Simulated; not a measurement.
Run report: KClO2, field-gradient calculation

The run: field-gradient calculation of KClO2 (8 atoms in the cell). Method and program: DFT, PBE, plane-wave PAW, default files, scalar-relativistic, no spin polarisation.

The structure derives from an entry of the Crystallography Open Database. Figures and captions count atoms from 1; the log counts them from 0 in places.

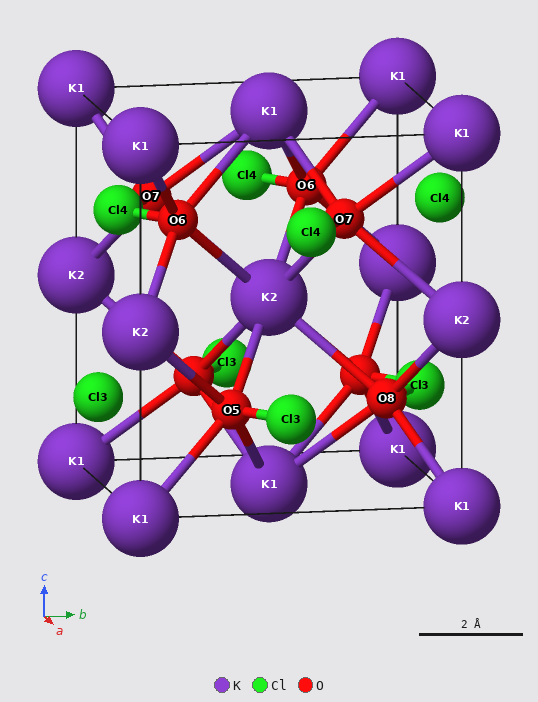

Figure 1. The structure as given in the input (ball-and-stick view of the cell 2 times as large as that of the calculation, set on its symmetry axes, seen slightly off an axis; atoms are numbered from 1 in the order of the input).

Summary:

| quantity | value |
| --- | --- |
| outcome | converged |
| space group (tolerance 0.01 Å) | Cmcm (63) |
| electrons treated | 56 |
| free energy | −7499.7624 eV |
| Fermi energy | 5.885 eV |
| gap on the k-point mesh | 2.29 eV |
| pressure | 3.01 GPa |
| field gradient V_zz (10²¹ V/m²) | K 0.91, K 0.91, Cl −50.41, Cl −50.41, O 22.85, O 22.85, O 22.85, O 22.85 |
| largest force (length of the vector) | 0.729 eV/Å |
| hardware | 1 thread of Arm Neoverse N1, 54 GiB of memory available, shared host |
| wall time | 55 s |
| peak memory | 0.52 GiB |

Input:
```yaml
crystal:
  lattice:
    - [3.0723, -3.1899, 0.0]
    - [3.0723, 3.1899, 0.0]
    - [0.0, 0.0, 7.3755]
  atoms:
    - { symbol: K, position: [0.0, 0.0, 0.0] }
    - { symbol: K, position: [0.0, 0.0, 0.5] }
    - { symbol: Cl, position: [0.53139, 0.46861, 0.25] }
    - { symbol: Cl, position: [0.46861, 0.53139, 0.75] }
    - { symbol: O, position: [0.469, 0.1184, 0.25] }
    - { symbol: O, position: [0.531, 0.8816, 0.75] }
    - { symbol: O, position: [0.1184, 0.469, 0.75] }
    - { symbol: O, position: [0.8816, 0.531, 0.25] }
kpoints:
  mp_grid: { grid: [8, 8, 5] }
scf:
  occupations: { method: fermi_dirac, width: 0.05 }
hamiltonian:
  xc: pbe
  pseudopotentials: { kind: paw }
output:
  forces: true
  stress: true
  populations: true
  efg:
    quadrupole_moments_barn: { K: 0.0603, Cl: -0.08112, O: -0.02558 }
    contact_densities: true
  write_density: true
  write_potential: true
  elf: true
  volumetric_format: npy
```

Run as:
```bash
dft run input.yaml --threads 1 --pin off --max-ram 3072MiB --backend cpu --events-out ev --progress --plain --runs-dir out
```

Log:
```
Engine: dft, aarch64-unknown-linux-gnu
Pseudopotentials: kind: paw
Pseudopotential: K, paw, valence charge 9, recommended cutoff 420 eV (normal), K.paw
Pseudopotential: Cl, paw, valence charge 7, recommended cutoff 420 eV (normal), Cl.paw
Pseudopotential: O, paw, valence charge 6, recommended cutoff 420 eV (normal), O.paw
Functional definition: PBE
  parameter kappa = 0.804
  parameter beta = 0.06672455060314922
  exchange = pbe_x(kappa = kappa, mu = beta*pi^2/3)
  correlation = pbe_c(beta = beta)
Crystal: 8 atoms, lattice volume = 144.565 Å³
Basis set: ecut = 420 eV, 2837 PW (Γ), exchange–correlation on 60×60×100 points (8 copies of the dense FFT grid, shifted against one another)
Bands: 36, of which v1, the nominal top of the filled ones, is band 28 counted from 1 (27 counted from 0)
Symmetry: 8 space group operations
Space group: Cmcm (ITA 63), of the structure as read, at distance tolerance 5.2e-5 Å
k-points: 63 of 320
Non-local potential: K, projectors of the file, l = 0: 3, l = 1: 2, l = 2: 2
Non-local potential: Cl, projectors of the file, l = 0: 2, l = 1: 2, l = 2: 2
Non-local potential: O, projectors of the file, l = 0: 2, l = 1: 2, l = 2: 1
PAW form: soft (Blöchl's): semilocal exchange-correlation on the pseudo side does not see the compensation charge
PAW one-centre angular grid: K, 110 points (default); XC on 64 Gauss nodes
PAW one-centre angular grid: Cl, 110 points (default); XC on 64 Gauss nodes
PAW one-centre angular grid: O, 110 points (default); XC on 64 Gauss nodes
Initial density: superposition of atomic densities (neutral atoms: chi_scale 0, normalization atom), corrected by the library's trained network
Initial wavefunctions: pseudopotential atomic-orbital guess
Functional: x = pbe(κ = 0.804, μ = 0.2195149727645171), c = pbe(β = 0.06672455060314922)
SCF iter   1: F=—  HF=-7499.758733 eV  |F-HF|=—  |Δ(HF+E_count)|=         —  Δρ=1.83e-3  dr2=1.48e-3  ethr=1.77e-3  ⟨swp⟩=7.4  Hψ=11175  notcnv=0
preconditioner: auto → Resta (q_TF=auto, 2.329 Å⁻¹)  ε∞=3.5  [insulator: Δε(μ)=2.285 eV  Ē_g=13.631 eV  σ=0.050 eV  W_gap=1.00  n_scr=36 (ndim 8)  ℏωp=21.4 eV  f_vac=0.079  D(μ)=0.00/eV (n_scr^D=0)  ε∞_Penn≈3.5]
SCF iter   2: F=—  HF=-7499.761051 eV  |F-HF|=—  |Δ(HF+E_count)|=   2.32e-3  Δρ=1.03e-3  dr2=5.14e-4  ethr=2.64e-6  ⟨swp⟩=2.0  Hψ=4545  notcnv=0  defer=13
SCF iter   3: F=—  HF=-7499.762315 eV  |F-HF|=—  |Δ(HF+E_count)|=   1.26e-3  Δρ=2.91e-4  dr2=6.47e-5  ethr=9.18e-7  ⟨swp⟩=2.2  Hψ=3310  notcnv=0  defer=13
SCF iter   4: F=—  HF=-7499.762413 eV  |F-HF|=—  |Δ(HF+E_count)|=   9.74e-5  Δρ=1.21e-4  dr2=1.11e-5  ethr=1.16e-7  ⟨swp⟩=2.0  Hψ=3484  notcnv=0  defer=13
SCF iter   5: F=—  HF=-7499.762414 eV  |F-HF|=—  |Δ(HF+E_count)|=   1.77e-6  Δρ=4.41e-5  dr2=2.36e-6  ethr=1.98e-8  ⟨swp⟩=2.0  Hψ=3358  notcnv=0  defer=13
SCF iter   6: F=—  HF=-7499.762416 eV  |F-HF|=—  |Δ(HF+E_count)|=   1.33e-6  Δρ=2.00e-5  dr2=4.25e-7  ethr=4.21e-9  ⟨swp⟩=2.0  Hψ=2920  notcnv=0  defer=13
SCF iter   7: F=-7499.762416 eV  HF=-7499.762416 eV  |F-HF|=2.73e-8  |Δ(HF+E_count)|=   4.54e-7  Δρ=4.36e-6  dr2=2.63e-8  ethr=1.79e-10  ⟨swp⟩=13.4  Hψ=16472  notcnv=0
SCF 1 converged in 7 iterations: F = -7499.762416 eV  dr2 = 2.63e-8
  greatest PAW one-centre occupation: 0.987 electrons in one spin orbital (limit 2), on the K atom at site 1 (counted from 0), in its partial waves of l = 0
```

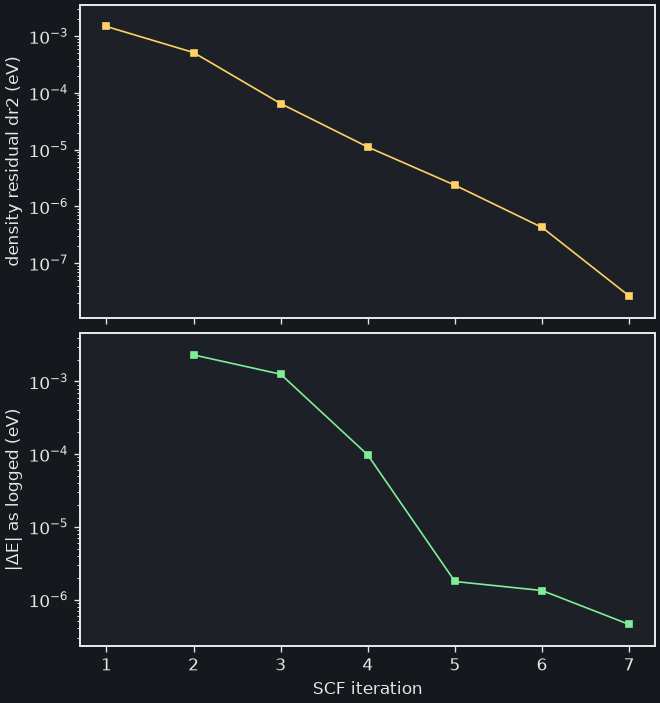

Figure 2. Convergence of the self-consistent field: density residual dr2 and size of the energy change against the SCF iteration. The residual falls at every step.

```
SCF converged after 7 iterations
Free energy (F): -7499.762416 eV
Harris-Foulkes:  -7499.762416 eV  (|F-HF|=2.73e-8)
Internal energy: -7499.762416 eV  (E = F + TS)
E sigma→0 (E₀):  -7499.762416 eV
Fermi energy:    5.884899 eV
--- Per-component energies (eV) ---
  E_band       = -359.596565
  E_kinetic    = 1536.765946
  E_local      = -3334.769054  (includes V_loc(G=0)·N_el)
  E_nonlocal   = 275.843749
  E_hartree    = 1153.287511
  E_xc         = -779.930654
  E_vxc        = -950.672577  (∫ρ·V_xc dr)
  E_paw        = -3513.214275  (= ΣΔE_a)
  E_vpaw       = -193.350627  (= ΣTr[D̂ρ^β])
  E_aug_tail   = 0.009705  (compensation charges beyond the density's cutoff)
  E_ewald      = -2837.755345
  E_smearing   = -0.000000  (= −TS)
  E_closure    = -0.000000  (closes the sum)
  Σ components = -7499.762416   (vs F -7499.762416, Δ=0.00e0)
--- Forces (eV/Å), atoms counted from 1 ---
  atom   1  K     -0.00000000     0.00000000     0.00000000
  atom   2  K     -0.00000000     0.00000000     0.00000000
  atom   3  Cl     0.00000000     0.72906645     0.00000000
  atom   4  Cl     0.00000000    -0.72906645     0.00000000
  atom   5  O     -0.59253987    -0.35471055     0.00000000
  atom   6  O      0.59253987     0.35471055     0.00000000
  atom   7  O     -0.59253987     0.35471055     0.00000000
  atom   8  O      0.59253987    -0.35471055     0.00000000
  max |Σ_I F_I| component: 2.22e-16 eV/Å
--- Stress (GPa, compression-positive) ---
        4.685929       0.000000       0.000000
        0.000000       3.024102       0.000000
        0.000000       0.000000       1.323188
  P = ⅓ Tr σ = 3.0111 GPa (30.111 kbar)
--- PAW observables at the nuclei: V_zz in 10²¹ V/m², potentials from the cell's mean, atoms counted from 1 ---
  atom   1  K  V_zz =    +0.910599   η = 0.4772   by run symmetry: allowed   C_q = +1.3277 MHz
            electrostatic potential = -2064.106508 V   contact ρ = 34766.719660 e/Å³
  atom   2  K  V_zz =    +0.910599   η = 0.4772   by run symmetry: allowed   C_q = +1.3277 MHz
            electrostatic potential = -2064.106508 V   contact ρ = 34766.719660 e/Å³
  atom   3  Cl V_zz =   -50.414108   η = 0.4696   by run symmetry: allowed   C_q = +98.8859 MHz
            electrostatic potential = -1769.140025 V   contact ρ = 24102.053314 e/Å³
  atom   4  Cl V_zz =   -50.414108   η = 0.4696   by run symmetry: allowed   C_q = +98.8859 MHz
            electrostatic potential = -1769.140025 V   contact ρ = 24102.053314 e/Å³
  atom   5  O  V_zz =   +22.850301   η = 0.4315   by run symmetry: allowed   C_q = -14.1334 MHz
            electrostatic potential = -618.747852 V   contact ρ = 2160.425862 e/Å³
  atom   6  O  V_zz =   +22.850301   η = 0.4315   by run symmetry: allowed   C_q = -14.1334 MHz
            electrostatic potential = -618.747852 V   contact ρ = 2160.425862 e/Å³
  atom   7  O  V_zz =   +22.850301   η = 0.4315   by run symmetry: allowed   C_q = -14.1334 MHz
            electrostatic potential = -618.747852 V   contact ρ = 2160.425862 e/Å³
  atom   8  O  V_zz =   +22.850301   η = 0.4315   by run symmetry: allowed   C_q = -14.1334 MHz
            electrostatic potential = -618.747852 V   contact ρ = 2160.425862 e/Å³
--- Band table (eV; the first three rows and the last of 63) ---
  k-point 0: bands = ["-24.6870", "-24.6521", "-18.6395", "-18.6202", "-15.0555", "-15.0552", "-8.7627", "-8.3272", "-8.2033", "-8.1575", "-8.1373", "-8.1210", "-8.0455", "-7.8039", "-3.2489", "-3.2425", "-3.2134", "-3.0593", "-2.6739", "-1.7917", "1.4233", "1.5802", "1.6062", "1.6620", "1.8765", "1.8922", "4.2656", "4.7469", "8.0159", "9.2788", "9.5511", "9.6948", "9.8711", "10.4079", "10.7273", "11.8049"]
  k-point 1: bands = ["-24.6837", "-24.6554", "-18.6377", "-18.6220", "-15.0555", "-15.0552", "-8.7309", "-8.3919", "-8.1971", "-8.1541", "-8.1434", "-8.1246", "-8.0008", "-7.8183", "-3.2459", "-3.2319", "-3.2171", "-3.0947", "-2.5779", "-1.8765", "1.4444", "1.5915", "1.6094", "1.6806", "1.8570", "1.8643", "4.3080", "4.6964", "8.1485", "9.1793", "9.5619", "9.6784", "9.9225", "10.5955", "10.6015", "11.7979"]
  k-point 2: bands = ["-24.6750", "-24.6642", "-18.6328", "-18.6268", "-15.0554", "-15.0553", "-8.6425", "-8.5183", "-8.1807", "-8.1602", "-8.1451", "-8.1338", "-7.9245", "-7.8600", "-3.2375", "-3.2265", "-3.2011", "-3.1532", "-2.3554", "-2.0929", "1.4950", "1.5505", "1.6829", "1.7235", "1.7979", "1.8083", "4.4216", "4.5692", "8.4894", "8.8893", "9.5935", "9.6381", "10.0746", "10.3194", "11.1458", "11.8262"]
  k-point 62: bands = ["-24.6649", "-24.6557", "-18.5106", "-18.5043", "-15.2286", "-15.2137", "-9.2150", "-9.1574", "-8.2875", "-8.1819", "-8.1787", "-8.1663", "-8.0916", "-8.0189", "-2.3284", "-2.3267", "-2.1793", "-2.1719", "-2.0107", "-1.8789", "1.4805", "1.5404", "1.5555", "1.6113", "2.1875", "2.2169", "3.8644", "3.8984", "7.1097", "7.1682", "7.2120", "7.2287", "10.5738", "11.2802", "12.4723", "13.1108"]
--- Löwdin populations: 8 sites ---
  site symbol       q [e]
     0      K      8.2194
     1      K      8.2194
     2     Cl      5.9342
     3     Cl      5.9342
     4      O      6.7494
     5      O      6.7494
     6      O      6.7494
     7      O      6.7494
  spilling = 0.012417 (of n_electrons = 56.000000)
```

File populations.tsv:
```
# site	symbol	l	j	q
# orbitals = lowdin
# n_electrons = 56.000000
# spilling = 0.012417
0	K	0_3S	-	1.987845
0	K	0_4S	-	0.242022
0	K	1_3P	-	5.989519
1	K	0_3S	-	1.987845
1	K	0_4S	-	0.242022
1	K	1_3P	-	5.989519
2	Cl	0_3S	-	1.749580
2	Cl	1_3P	-	4.184615
3	Cl	0_3S	-	1.749580
3	Cl	1_3P	-	4.184615
4	O	0_2S	-	1.841329
4	O	1_2P	-	4.908045
5	O	0_2S	-	1.841329
5	O	1_2P	-	4.908045
6	O	0_2S	-	1.841329
6	O	1_2P	-	4.908045
7	O	0_2S	-	1.841329
7	O	1_2P	-	4.908045
```

File rho_z.tsv:
```
# z_ang	rho[e/angstrom^3]
# format = dft-planar-average/11
# lattice	3.072300000	-3.189900000	0.000000000
# lattice	3.072300000	3.189900000	0.000000000
# lattice	0.000000000	0.000000000	7.375500000
# sites	8
# site	19	0.000000000	0.000000000	0.000000000
# site	19	0.000000000	0.000000000	3.687750000
# site	17	3.072300000	-0.200261922	1.843875000
# site	17	3.072300000	0.200261922	5.531625000
# site	8	1.804669020	-1.118378940	1.843875000
# site	8	4.339930980	1.118378940	5.531625000
# site	8	1.804669020	1.118378940	5.531625000
# site	8	4.339930980	-1.118378940	1.843875000
0.000000	3.655056e-1
0.147510	3.524655e-1
0.295020	3.130731e-1
0.442530	2.540743e-1
0.590040	1.948584e-1
0.737550	1.585256e-1
0.885060	1.596637e-1
1.032570	2.056466e-1
1.180080	3.009913e-1
1.327590	4.489682e-1
1.475100	6.314526e-1
1.622610	7.842321e-1
1.770120	8.554195e-1
1.917630	8.554195e-1
2.065140	7.842321e-1
2.212650	6.314526e-1
2.360160	4.489682e-1
2.507670	3.009913e-1
2.655180	2.056466e-1
2.802690	1.596637e-1
2.950200	1.585256e-1
3.097710	1.948584e-1
3.245220	2.540743e-1
3.392730	3.130731e-1
3.540240	3.524655e-1
3.687750	3.655056e-1
3.835260	3.524655e-1
3.982770	3.130731e-1
4.130280	2.540743e-1
4.277790	1.948584e-1
4.425300	1.585256e-1
4.572810	1.596637e-1
4.720320	2.056466e-1
4.867830	3.009913e-1
5.015340	4.489682e-1
5.162850	6.314526e-1
5.310360	7.842321e-1
5.457870	8.554195e-1
5.605380	8.554195e-1
5.752890	7.842321e-1
5.900400	6.314526e-1
6.047910	4.489682e-1
6.195420	3.009913e-1
6.342930	2.056466e-1
6.490440	1.596637e-1
6.637950	1.585256e-1
6.785460	1.948584e-1
6.932970	2.540743e-1
7.080480	3.130731e-1
7.227990	3.524655e-1
```

File v_z.tsv:
```
# z_ang	v_es[eV]	v_tot[eV]
# format = dft-planar-average/11
# xc	pbe
# density_cutoff_ev	1680
# datasets	K=:simpson_from_first_knot:soft	Cl=:simpson_from_first_knot:soft	O=:simpson_from_first_knot:soft
# lattice	3.072300000	-3.189900000	0.000000000
# lattice	3.072300000	3.189900000	0.000000000
# lattice	0.000000000	0.000000000	7.375500000
# sites	8
# site	19	0.000000000	0.000000000	0.000000000
# site	19	0.000000000	0.000000000	3.687750000
# site	17	3.072300000	-0.200261922	1.843875000
# site	17	3.072300000	0.200261922	5.531625000
# site	8	1.804669020	-1.118378940	1.843875000
# site	8	4.339930980	1.118378940	5.531625000
# site	8	1.804669020	1.118378940	5.531625000
# site	8	4.339930980	-1.118378940	1.843875000
0.000000	2.289035e0	-4.698561e0
0.147510	2.488460e0	-4.530304e0
0.295020	3.053124e0	-4.068432e0
0.442530	3.934278e0	-3.220421e0
0.590040	4.955506e0	-2.261731e0
0.737550	5.871083e0	-1.511341e0
0.885060	6.330913e0	-1.393983e0
1.032570	6.132153e0	-2.150788e0
1.180080	4.812476e0	-4.254840e0
1.327590	2.187573e0	-7.749465e0
1.475100	-6.025737e-1	-1.132608e1
1.622610	-2.906367e0	-1.417233e1
1.770120	-4.267872e0	-1.586455e1
1.917630	-4.267872e0	-1.586455e1
2.065140	-2.906367e0	-1.417233e1
2.212650	-6.025737e-1	-1.132608e1
2.360160	2.187573e0	-7.749465e0
2.507670	4.812476e0	-4.254840e0
2.655180	6.132153e0	-2.150788e0
2.802690	6.330913e0	-1.393983e0
2.950200	5.871083e0	-1.511341e0
3.097710	4.955506e0	-2.261731e0
3.245220	3.934278e0	-3.220421e0
3.392730	3.053124e0	-4.068432e0
3.540240	2.488460e0	-4.530304e0
3.687750	2.289035e0	-4.698561e0
3.835260	2.488460e0	-4.530304e0
3.982770	3.053124e0	-4.068432e0
4.130280	3.934278e0	-3.220421e0
4.277790	4.955506e0	-2.261731e0
4.425300	5.871083e0	-1.511341e0
4.572810	6.330913e0	-1.393983e0
4.720320	6.132153e0	-2.150788e0
4.867830	4.812476e0	-4.254840e0
5.015340	2.187573e0	-7.749465e0
5.162850	-6.025737e-1	-1.132608e1
5.310360	-2.906367e0	-1.417233e1
5.457870	-4.267872e0	-1.586455e1
5.605380	-4.267872e0	-1.586455e1
5.752890	-2.906367e0	-1.417233e1
5.900400	-6.025737e-1	-1.132608e1
6.047910	2.187573e0	-7.749465e0
6.195420	4.812476e0	-4.254840e0
6.342930	6.132153e0	-2.150788e0
6.490440	6.330913e0	-1.393983e0
6.637950	5.871083e0	-1.511341e0
6.785460	4.955506e0	-2.261731e0
6.932970	3.934278e0	-3.220421e0
7.080480	3.053124e0	-4.068432e0
7.227990	2.488460e0	-4.530304e0
```

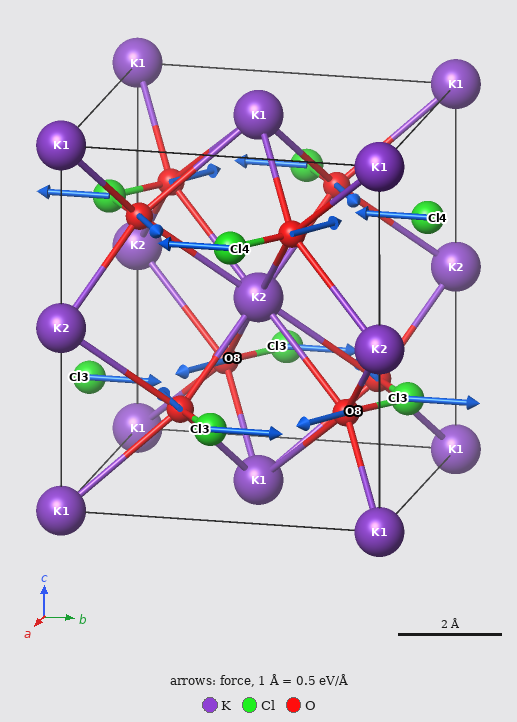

Figure 3. Forces on the atoms as blue arrows (ball-and-stick view of the cell 2 times as large as that of the calculation, set on its symmetry axes, seen slightly off an axis; atoms are numbered from 1 in the order of the input). The largest act on Cl3, Cl4 (0.73 eV/Å); all 4 O atoms (0.69 eV/Å). The geometry is not a stationary point of this energy.

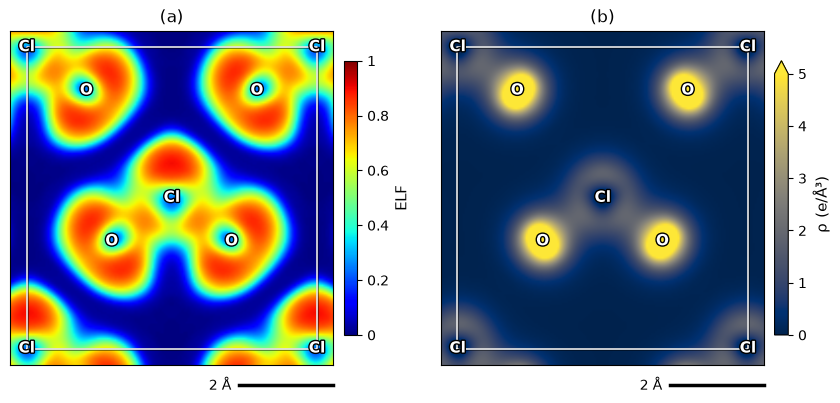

Figure 4. (a) ELF; (b) valence pseudo-density on the (001) plane of the conventional cell. Cl–O (1.57 Å): ρ at the midpoint is about 1.9 e/Å³; the ELF peaks at about 0.75 between the atoms, as expected for localised, shared-pair bonding. Away from the nuclei the density in this plane falls to 0.02 e/Å³ at its lowest. In a PAW calculation such maps are meaningful between the atoms, not at the nuclei.
